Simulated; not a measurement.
**Bi2Te2Se quintuple layer bilayer (AB) in a perpendicular field**

Wanted: the out-of-plane response of the Bi2Te2Se quintuple layer bilayer (AB). A positive field points along +c.

Method: plane-wave DFT, PBE-D4, built-in PAW, in the first sound run; inputs show where later runs differ.

**1. The structure**

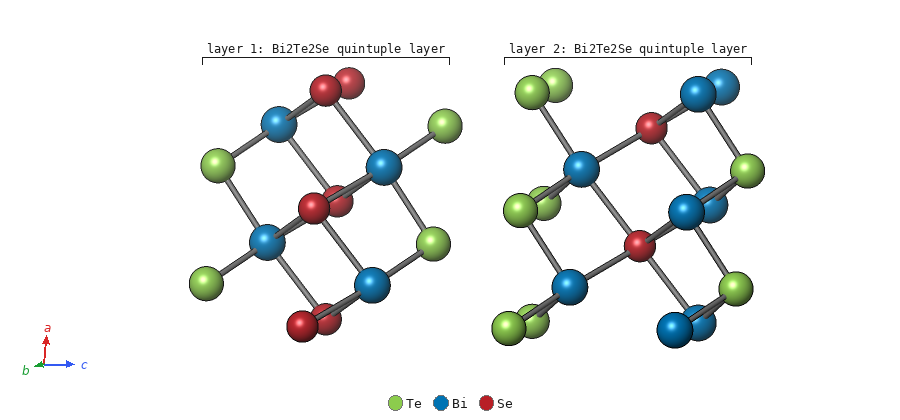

The cell as given, from the side, with the c axis across the page (tellurium green, bismuth blue, selenium red). 2×1×1 cells are drawn. Bonds to atoms that aren't drawn are left out. Some periodic images of atoms are drawn too.

The cell holds 10 atoms: 4 Te, 4 Bi and 2 Se. Its edges and angles: a = 4.350 Å, b = 4.350 Å, c = 66.400 Å, α = 90.0°, β = 90.0°, γ = 120.0°. Regions: layer 1: Bi2Te2Se quintuple layer, 5 atoms (2 Te, 2 Bi and 1 Se); layer 2: Bi2Te2Se quintuple layer, 5 atoms (2 Te, 2 Bi and 1 Se). Vacuum lies along c.

**2. Relaxing the slab**

The starting cell is a guess, so the in-plane lattice and the atoms are relaxed first, with the slab cut off from its images along the normal.

File input.yaml:

```yaml
crystal:
  lattice:
    - [4.35, 0.0, 0.0]
    - [-2.175, 3.7672105065, 0.0]
    - [0.0, 0.0, 66.4000000026]
  atoms:
    - { symbol: Te, position: [0.3333333333, 0.6666666667, 0.3667168675] }
    - { symbol: Bi, position: [0.6666666667, 0.3333333333, 0.391566265] }
    - { symbol: Se, position: [0.0, 0.0, 0.420933735] }
    - { symbol: Bi, position: [0.3333333333, 0.6666666667, 0.4503012048] }
    - { symbol: Te, position: [0.6666666667, 0.3333333333, 0.4751506024] }
    - { symbol: Te, position: [0.0, 0.0, 0.5248493976] }
    - { symbol: Bi, position: [0.3333333333, 0.6666666667, 0.5496987952] }
    - { symbol: Se, position: [0.6666666667, 0.3333333333, 0.579066265] }
    - { symbol: Bi, position: [0.0, 0.0, 0.608433735] }
    - { symbol: Te, position: [0.3333333333, 0.6666666667, 0.6332831325] }
  periodic: [true, true, false]
kpoints:
  mp_grid: { grid: [12, 12, 1] }
hamiltonian:
  xc: pbe
  dispersion: d4
scf:
  occupations: { method: fermi_dirac, width: 0.05 }
  convergence: { dr2_threshold: 1.0e-09 }
relax:
  f_tol: 0.004
  max_steps: 90
  cell: {}
output:
  write_potential: true
  write_density: true
  volumetric_format: npy
```

The run is started by

```
$ dft run input.yaml --threads 4 --pin off --max-ram 12288MiB --backend cpu --events-out ev --progress --plain --runs-dir out
```

Numbers of over 12 decimals in the logs are rounded to 6 here.

Output:

```text
Warning: relax.cell: scf.convergence.dr2_threshold = 1e-9 eV is looser than the 1.30328819643e-10 eV advised for a relaxation that steers and ends on the stress (1e-10 eV for each atom of the cell: 10, times the square of relax.cell.stress_2d_tol = 0.05 N/m over 27.7 Å (the atoms' height at the walk's start and 5 Å past either face), 1.805e-2 GPa, over a crystal's default 0.05). What an SCF threshold leaves in a stress goes as its square root, and in the free energy as the threshold itself, and one threshold admits the most on a small cell: [figures from the program's tests cut] Set scf.convergence.dr2_threshold to 1.30328819643e-10 eV or tighter. [rest of the remark cut]
Engine: dft, x86_64-unknown-linux-gnu
Pseudopotentials: kind: paw
Pseudopotential: Te, paw, valence charge 16, recommended cutoff 420 eV (normal), Te.paw
Pseudopotential: Bi, paw, valence charge 15, recommended cutoff 420 eV (normal), Bi.paw
Pseudopotential: Se, paw, valence charge 16, recommended cutoff 420 eV (normal), Se.paw
Functional definition: PBE
  parameter kappa = 0.804
  parameter beta = 0.066725
  exchange = pbe_x(kappa = kappa, mu = beta*pi^2/3)
  correlation = pbe_c(beta = beta)
Crystal: 10 atoms, lattice volume = 1088.121 Å³
Basis set: ecut = 420 eV, 21395 PW (Γ), exchange–correlation on 60×60×900 points (8 copies of the dense FFT grid, shifted against one another)
Bands: 94, of which v1, the nominal top of the filled ones, is band 78 counted from 1 (77 counted from 0)
Symmetry: 12 space group operations
Space group: P-3m1 (ITA 164), of the structure as read, at distance tolerance 1.0e-4 Å
k-points: 19 of 144
Non-local potential: Te, projectors of the file, l = 0: 2, l = 1: 2, l = 2: 2, l = 3: 2
Non-local potential: Bi, projectors of the file, l = 0: 2, l = 1: 2, l = 2: 2, l = 3: 2
Non-local potential: Se, projectors of the file, l = 0: 2, l = 1: 2, l = 2: 3, l = 3: 1
PAW form: soft (Blöchl's): semilocal exchange-correlation on the pseudo side does not see the compensation charge
PAW one-centre angular grid: Te, 590 points (default); XC on 64 Gauss nodes
PAW one-centre angular grid: Bi, 590 points (default); XC on 64 Gauss nodes
PAW one-centre angular grid: Se, 590 points (default); XC on 64 Gauss nodes
Initial density: superposition of atomic densities (neutral atoms: chi_scale 0, normalization atom), corrected by the library's trained network
Initial wavefunctions: pseudopotential atomic-orbital guess
Functional: x = pbe(κ = 0.804, μ = 0.219515), c = pbe(β = 0.066725)
SCF iter   1: F=—  HF=-88451.121160 eV  |F-HF|=—  |Δ(HF+E_count)|=         —  Δρ=6.72e-4  dr2=2.14e-2  ethr=1.77e-3  ⟨swp⟩=14.8  Hψ=10415  notcnv=0  defer=32
preconditioner: auto → Resta (q_TF=auto, 1.974 Å⁻¹)  ε∞=2.0  [insulator: Δε(μ)=0.539 eV  Ē_g=8.559 eV  σ=0.050 eV  W_gap=0.98  n_scr=178 (ndim 8)  ℏωp=8.4 eV  f_vac=0.679  D(μ)=0.01/eV (n_scr^D=0)  ε∞_Penn≈2.0  vacuum switching on, ρ_ref=5.3e-3 e/Å³]
SCF iter   2: F=—  HF=-88451.122297 eV  |F-HF|=—  |Δ(HF+E_count)|=   1.14e-3  Δρ=6.78e-4  dr2=9.30e-2  ethr=1.37e-5  ⟨swp⟩=3.8  Hψ=4141  notcnv=0  defer=150
SCF iter   3: F=—  HF=-88451.118819 eV  |F-HF|=—  |Δ(HF+E_count)|=   3.48e-3  Δρ=3.77e-4  dr2=4.24e-2  ethr=1.37e-5  ⟨swp⟩=2.5  Hψ=2151  notcnv=0  defer=150
SCF iter   4: F=—  HF=-88451.117071 eV  |F-HF|=—  |Δ(HF+E_count)|=   1.75e-3  Δρ=1.96e-4  dr2=2.03e-3  ethr=1.37e-5  ⟨swp⟩=2.4  Hψ=1939  notcnv=0  defer=150
SCF iter   5: F=—  HF=-88451.117438 eV  |F-HF|=—  |Δ(HF+E_count)|=   3.67e-4  Δρ=1.08e-4  dr2=2.18e-4  ethr=1.30e-6  ⟨swp⟩=2.9  Hψ=2198  notcnv=0  defer=150
SCF iter   6: F=—  HF=-88451.117712 eV  |F-HF|=—  |Δ(HF+E_count)|=   2.74e-4  Δρ=4.54e-5  dr2=2.19e-5  ethr=1.40e-7  ⟨swp⟩=2.8  Hψ=2395  notcnv=0  defer=150
SCF iter   7: F=—  HF=-88451.117771 eV  |F-HF|=—  |Δ(HF+E_count)|=   5.95e-5  Δρ=1.22e-5  dr2=2.10e-6  ethr=1.40e-8  ⟨swp⟩=3.1  Hψ=2697  notcnv=0  defer=150
SCF iter   8: F=—  HF=-88451.118059 eV  |F-HF|=—  |Δ(HF+E_count)|=   2.87e-4  Δρ=4.15e-6  dr2=3.73e-7  ethr=1.34e-9  ⟨swp⟩=2.9  Hψ=3189  notcnv=0  defer=138
SCF iter   9: F=—  HF=-88451.118059 eV  |F-HF|=—  |Δ(HF+E_count)|=   3.82e-7  Δρ=1.88e-6  dr2=4.02e-8  ethr=2.39e-10  ⟨swp⟩=2.9  Hψ=2863  notcnv=0  defer=138
SCF iter  10: F=—  HF=-88451.118059 eV  |F-HF|=—  |Δ(HF+E_count)|=   1.11e-7  Δρ=4.43e-7  dr2=2.97e-9  ethr=2.57e-11  ⟨swp⟩=3.7  Hψ=3414  notcnv=0  defer=138
SCF iter  11: F=-88451.118059 eV  HF=-88451.118059 eV  |F-HF|=1.03e-9  |Δ(HF+E_count)|=   7.29e-9  Δρ=1.42e-7  dr2=7.54e-10  ethr=1.00e-12  ⟨swp⟩=11.2  Hψ=12696  notcnv=0
SCF 1 converged in 11 iterations: F = -88451.118059 eV  dr2 = 7.54e-10
  greatest PAW one-centre occupation: 1.000 electrons in one spin orbital (limit 2), on the Se atom at site 7 (counted from 0), in its partial waves of l = 2
relax step   1: F+E_penalty+E_count = -88451.11805932 eV  Δ(F+E_penalty+E_count) = +0.000e0 eV  max|allowed force component| = 1.002e0 eV/Å  Δτ_max = 0.0000 Å  P = -1.970 N/m  Ω = 1088.121 Å³  fix = [c, alpha, beta]  reactions: c -0.000 N/m  (11 SCF iters, accepted)
Crystal: 10 atoms, lattice volume = 1055.017 Å³
Basis set: ecut = 420 eV, 20531 PW (Γ), exchange–correlation on 60×60×900 points (8 copies of the dense FFT grid, shifted against one another)
Initial density: handed on by an earlier stage of this run
Initial wavefunctions: those handed on with the density
iter 1 solved again at ethr=8.90e-4 eV; its pass at ethr=3.10e-3 eV (dr2=1.39e0 eV) is discarded
SCF iter   1: F=—  HF=-88451.421661 eV  |F-HF|=—  |Δ(HF+E_count)|=         —  Δρ=3.52e-3  dr2=1.39e0  ethr=8.90e-4  ⟨swp⟩=3.7  Hψ=10371  notcnv=0  defer=2
preconditioner: auto → Resta (q_TF=auto, 1.984 Å⁻¹)  ε∞=2.0  [insulator: Δε(μ)=0.836 eV  Ē_g=8.545 eV  σ=0.050 eV  W_gap=1.00  n_scr=166 (ndim 8)  ℏωp=8.6 eV  f_vac=0.678  D(μ)=0.00/eV (n_scr^D=0)  ε∞_Penn≈2.0  vacuum switching on, ρ_ref=5.3e-3 e/Å³]
SCF iter   2: F=—  HF=-88451.621315 eV  |F-HF|=—  |Δ(HF+E_count)|=   2.00e-1  Δρ=6.30e-3  dr2=4.08e0  ethr=8.90e-4  ⟨swp⟩=4.7  Hψ=4110  notcnv=0  defer=81  recentre
SCF iter   3: F=—  HF=-88451.272914 eV  |F-HF|=—  |Δ(HF+E_count)|=   3.48e-1  Δρ=1.75e-3  dr2=1.85e-1  ethr=8.90e-4  ⟨swp⟩=4.0  Hψ=2829  notcnv=0  defer=148
SCF iter   4: F=—  HF=-88451.260054 eV  |F-HF|=—  |Δ(HF+E_count)|=   1.29e-2  Δρ=1.11e-3  dr2=3.19e-1  ethr=1.19e-4  ⟨swp⟩=3.2  Hψ=2986  notcnv=0  defer=153
SCF iter   5: F=—  HF=-88451.246725 eV  |F-HF|=—  |Δ(HF+E_count)|=   1.33e-2  Δρ=6.27e-4  dr2=2.42e-2  ethr=1.19e-4  ⟨swp⟩=2.4  Hψ=2093  notcnv=0  defer=153
[...]
relax step   4: F+E_penalty+E_count = -88451.45612675 eV  Δ(F+E_penalty+E_count) = -9.964e-3 eV  max|allowed force component| = 1.892e-2 eV/Å  Δτ_max = 0.0560 Å  P = -0.201 N/m  Ω = 1053.343 Å³  energy of the carried Pulay correction = +1.717e-3 eV  fix = [c, alpha, beta]  reactions: c -0.000 N/m  (13 SCF iters, accepted)
[...]
relax step   5: F+E_penalty+E_count = -88451.45866760 eV  Δ(F+E_penalty+E_count) = -2.541e-3 eV  max|allowed force component| = 9.857e-3 eV/Å  Δτ_max = 0.0605 Å  P = +0.139 N/m  Ω = 1052.116 Å³  energy of the carried Pulay correction = +1.779e-3 eV  fix = [c, alpha, beta]  reactions: c +0.000 N/m  (11 SCF iters, accepted)
[...]
relax step   6: F+E_penalty+E_count = -88451.45881044 eV  Δ(F+E_penalty+E_count) = -1.428e-4 eV  max|allowed force component| = 4.146e-3 eV/Å  Δτ_max = 0.0112 Å  P = +0.038 N/m  Ω = 1053.564 Å³  energy of the carried Pulay correction = +1.706e-3 eV  fix = [c, alpha, beta]  reactions: c +0.000 N/m  (9 SCF iters, accepted)
[...]
relax step   7: F+E_penalty+E_count = -88451.45881587 eV  Δ(F+E_penalty+E_count) = -5.429e-6 eV  max|allowed force component| = 6.235e-4 eV/Å  Δτ_max = 0.0017 Å  P = +0.009 N/m  Ω = 1053.715 Å³  energy of the carried Pulay correction = +1.699e-3 eV  fix = [c, alpha, beta]  reactions: c +0.000 N/m  (8 SCF iters, accepted)
Initial wavefunctions: pseudopotential atomic-orbital guess (no wavefunctions were taken with the density)
iter 1 solved again at ethr=1.15e-6 eV; its pass at ethr=3.10e-3 eV (dr2=1.80e-3 eV) is discarded
SCF iter   1: F=—  HF=-88451.457564 eV  |F-HF|=—  |Δ(HF+E_count)|=         —  Δρ=1.99e-5  dr2=7.27e-7  ethr=1.15e-6  ⟨swp⟩=5.8  Hψ=17349  notcnv=0  defer=2
eigensolver tolerance schedule: the retry pair's looser diagonalisation over-reported the residual by 2469.24 of it (diagonalisation noise at 11.05 of the residual, at the tolerance the schedule requests for it); recorded, not acted on — ethr = c·dr2/N_el stays at c = 1.0e-1
SCF iter   2: F=—  HF=-88451.457105 eV  |F-HF|=—  |Δ(HF+E_count)|=   4.59e-4  Δρ=9.80e-6  dr2=1.77e-7  ethr=4.66e-10  ⟨swp⟩=5.3  Hψ=6165  notcnv=0  defer=1
SCF iter   3: F=—  HF=-88451.457105 eV  |F-HF|=—  |Δ(HF+E_count)|=   2.54e-7  Δρ=1.87e-6  dr2=7.15e-8  ethr=1.13e-10  ⟨swp⟩=2.7  Hψ=3298  notcnv=0  defer=1
SCF iter   4: F=—  HF=-88451.457105 eV  |F-HF|=—  |Δ(HF+E_count)|=   1.03e-8  Δρ=1.20e-6  dr2=2.18e-7  ethr=4.59e-11  ⟨swp⟩=2.6  Hψ=2315  notcnv=0  defer=1  recentre
SCF iter   5: F=—  HF=-88451.457105 eV  |F-HF|=—  |Δ(HF+E_count)|=   9.65e-9  Δρ=9.84e-7  dr2=7.53e-8  ethr=4.59e-11  ⟨swp⟩=2.1  Hψ=2196  notcnv=0  defer=1
SCF iter   6: F=—  HF=-88451.457105 eV  |F-HF|=—  |Δ(HF+E_count)|=   1.30e-9  Δρ=4.53e-7  dr2=3.61e-9  ethr=4.59e-11  ⟨swp⟩=1.7  Hψ=1975  notcnv=0  defer=1
SCF iter   7: F=-88451.457105 eV  HF=-88451.457105 eV  |F-HF|=2.20e-9  |Δ(HF+E_count)|=  2.62e-10  Δρ=1.43e-7  dr2=1.38e-10  ethr=1.00e-12  ⟨swp⟩=14.8  Hψ=14863  notcnv=0
SCF 8 converged in 7 iterations: F = -88451.457105 eV  dr2 = 1.38e-10
relax step   8: F+E_penalty+E_count = -88451.45710483 eV  Δ(F+E_penalty+E_count) = +1.711e-3 eV  max|allowed force component| = 7.044e-4 eV/Å  Δτ_max = 0.0000 Å  P = +0.008 N/m  Ω = 1053.715 Å³  fix = [c, alpha, beta]  reactions: c +0.000 N/m  stress off target by 8.46e-3 N/m on what of the cell is left free  SCF on the basis re-selected at this cell (its energy is not comparable with the rows above)  (7 SCF iters)
basis re-selected at this cell: Δ(F+E_penalty+E_count) = +1.711e-3 eV, ΔP = -0.000 N/m vs the last step (what re-selecting the basis moved, of the pressure what is left beyond the Pulay correction that the steps carried, after the strain that the cell walked since its last selection, with what the two solves' SCF thresholds leave and, on support functions, any second-order correction that the steps lacked; it is no m [...]
WARN: The output density's exchange-correlation potential varies sharply where the density is thin. Do not read a vacuum level from v_tot or v_xc, or from such a field of the output density. On a cell that repeats whose density bears no net charge and no dipole along the vacuum's axis use v_es (v_loc + v_h of the components); under efield.dipole_correction with no amplitude use v_es + v_field, which holds any externa [...]
SCF converged after 7 iterations
Free energy (F): -88451.457105 eV
Harris-Foulkes:  -88451.457105 eV  (|F-HF|=2.20e-9)
Internal energy: -88451.457032 eV  (E = F + TS)
E sigma→0 (E₀):  -88451.457069 eV
Entropy (-TS):   -0.000072 eV (-0.007 meV/atom)
Fermi energy:    -4.816136 eV
--- Per-component energies (eV) ---
  E_band       = -4405.027915
  E_kinetic    = 2164.475614
  E_local      = -1416768.288368  (includes V_loc(G=0)·N_el)
  E_nonlocal   = -186.780875
  E_hartree    = 706901.247453
  E_xc         = -1313.319118
  E_vxc        = -1192.352120  (∫ρ·V_xc dr)
  E_paw        = -65122.462887  (= ΣΔE_a)
  E_vpaw       = -2224.573441  (= ΣTr[D̂ρ^β])
  E_aug_tail   = -0.003626  (compensation charges beyond the density's cutoff)
  E_ewald      = 685878.028579
  E_disp       = -4.353805  (pairwise vdW)
  E_smearing   = -0.000072  (= −TS)
  E_closure    = -0.000000  (closes the sum)
  Σ components = -88451.457105   (vs F -88451.457105, Δ=0.00e0)
--- Forces (eV/Å), atoms counted from 1 ---
  atom   1  Te     0.00000000     0.00000000    -0.00041817
  atom   2  Bi     0.00000000     0.00000000     0.00049846
  atom   3  Se     0.00000000     0.00000000     0.00001277
  atom   4  Bi    -0.00000000    -0.00000000    -0.00023636
  atom   5  Te    -0.00000000    -0.00000000     0.00070437
  atom   6  Te     0.00000000     0.00000000    -0.00070437
  atom   7  Bi     0.00000000     0.00000000     0.00023636
  atom   8  Se    -0.00000000     0.00000000    -0.00001277
  atom   9  Bi    -0.00000000    -0.00000000    -0.00049846
  atom  10  Te    -0.00000000    -0.00000000     0.00041817
  max |Σ_I F_I| component: 4.05e-18 eV/Å
--- 2D stress c σ (N/m, compression-positive) ---
        0.008461       0.000000      -0.000000
        0.000000       0.008461       0.000000
       -0.000000       0.000000       0.000000
  P = ½ c Tr σ = 0.0085 N/m
--- Band table (eV; the first three rows and the last of 19) ---
  k-point 0: bands = [... 74 lower, -5.8414, -5.7215, -5.7215, -5.1433, -4.5683, -4.1347, -3.7802, -3.7802, ... 12 higher]
  k-point 1: bands = [... 74 lower, -5.7230, -5.6039, -5.4141, -5.1860, -4.1940, -3.9504, -3.7323, -3.6656, ... 12 higher]
  k-point 2: bands = [... 74 lower, -5.7845, -5.7383, -5.5855, -5.2551, -3.9768, -3.7210, -3.4229, -3.2421, ... 12 higher]
  k-point 18: bands = [... 74 lower, -6.1741, -5.8281, -5.8281, -5.6261, -3.5044, -3.5044, -2.7878, -2.4356, ... 12 higher]
  the weakly bound empty levels are not read free of the cell's end (no_gap_told)
--- Relaxed structure (7 steps of the walk, 7 accepted, 1 SCFs on fresh bases) ---
  F+E_penalty+E_count = -88451.45710483 eV   max|allowed force component| = 7.044e-4 eV/Å   (the final SCF, on the basis selected at the relaxed cell)
  cell:  # Å, volume = 1053.7146 Å³
    - [4.280674, 0.0, 0]
    - [-2.140337, 3.707172, 0]
    - [0, 0, 66.4000000026]
  atoms:
    - { symbol: Te, position: [0.333333, 0.666667, 0.370383] }
    - { symbol: Bi, position: [0.666667, 0.333333, 0.397089] }
    - { symbol: Se, position: [-2.5905203907947246e-17, -2.1834386149351213e-17, 0.424829] }
    - { symbol: Bi, position: [0.333333, 0.666667, 0.452532] }
    - { symbol: Te, position: [0.666667, 0.333333, 0.479355] }
    - { symbol: Te, position: [-2.590520390794725e-17, -2.1834386149351222e-17, 0.520645] }
    - { symbol: Bi, position: [0.333333, 0.666667, 0.547468] }
    - { symbol: Se, position: [0.666667, 0.333333, 0.575171] }
    - { symbol: Bi, position: [-2.5905203907947243e-17, -2.1834386149351204e-17, 0.602911] }
    - { symbol: Te, position: [0.333333, 0.666667, 0.629617] }
```

Elapsed: 4.6 min, on 4 threads of Intel Xeon Platinum 8488C (Sapphire Rapids), shared host; peak memory 3.5 GiB; 18 min of CPU time.

Relaxation path:

| step | energy less that of the first step (eV) | largest force component (eV/Å) | volume (Å³) |
| --- | --- | --- | --- |
| 1 | 0.0000 | 1.0019 | 1088.12 |
| 2 | -0.1282 | 0.9132 | 1055.02 |
| 3 | -0.3281 | 0.0600 | 1057.65 |
| 4 | -0.3381 | 0.0189 | 1053.34 |
| 5 | -0.3406 | 0.0099 | 1052.12 |
| 6 | -0.3408 | 0.0041 | 1053.56 |
| 7 | -0.3408 | 0.0006 | 1053.71 |
| 8* | -0.3390 | 0.0007 | 1053.71 |

Relaxation steps marked * repeat the geometry before them on a plane-wave basis chosen anew for their cell, so energy and pressure can jump there.

Forces are held to the 12 operations that the run works with; a distortion that breaks them can't arise in this run.

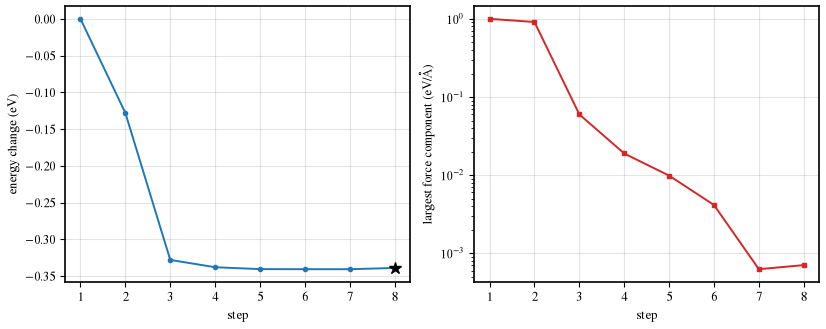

Energy and largest force along the relaxation. Stars mark steps on a basis chosen anew.

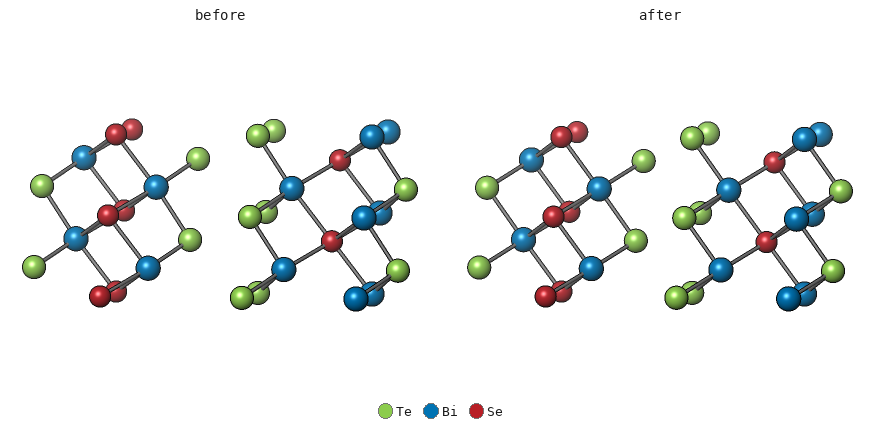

The structure before and after the relaxation, drawn at the same scale. Bonds to atoms that aren't drawn are left out.

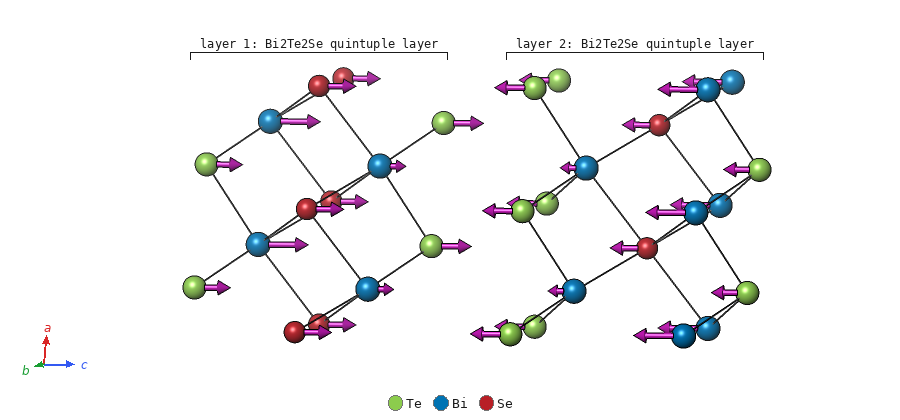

Displacements in the relaxation, exaggerated, measured against the changing cell; the longest in the cell stands for 0.37 Å. Bonds to atoms that aren't drawn are left out. 2×1×1 cells are drawn. Some periodic images of atoms are drawn too.

| cell as run | before | after | change |
| --- | --- | --- | --- |
| a (Å) | 4.350 | 4.281 | -1.6 % |
| b (Å) | 4.350 | 4.281 | -1.6 % |

The atoms that moved most (Å, along periodic axes as changes of fractional coordinates times the final cell, across vacuum about the mean position):

| atom | dx | dy | dz | length |
| --- | --- | --- | --- | --- |
| Bi9 | 0.000 | 0.000 | -0.367 | 0.367 |
| Bi2 | 0.000 | 0.000 | 0.367 | 0.367 |
| Te5 | 0.000 | 0.000 | 0.279 | 0.279 |
| Te6 | 0.000 | 0.000 | -0.279 | 0.279 |
| Se8 | 0.000 | 0.000 | -0.259 | 0.259 |
| Se3 | 0.000 | 0.000 | 0.259 | 0.259 |
| Te10 | 0.000 | 0.000 | -0.243 | 0.243 |
| Te1 | 0.000 | 0.000 | 0.243 | 0.243 |

The lattice constant a goes from 4.350 to 4.281 Å.

(Continued in part 2 of 4.)

[Logs are printed without paths, hosts, clocks, repeated set-up lines and the standing remarks that a program may print on its own settings, such as how far it seeks lower states.]

[Hosts, paths, dates, database ids (printed as entryN), source tags and the programs' standing remarks are cut or masked in the printed files.]

[Maps of the electrostatic potential energy from the program leave out the sawtooth potential of an applied field or a dipole correction, so their vacuum need not be flat; planar profiles and work functions include it.]
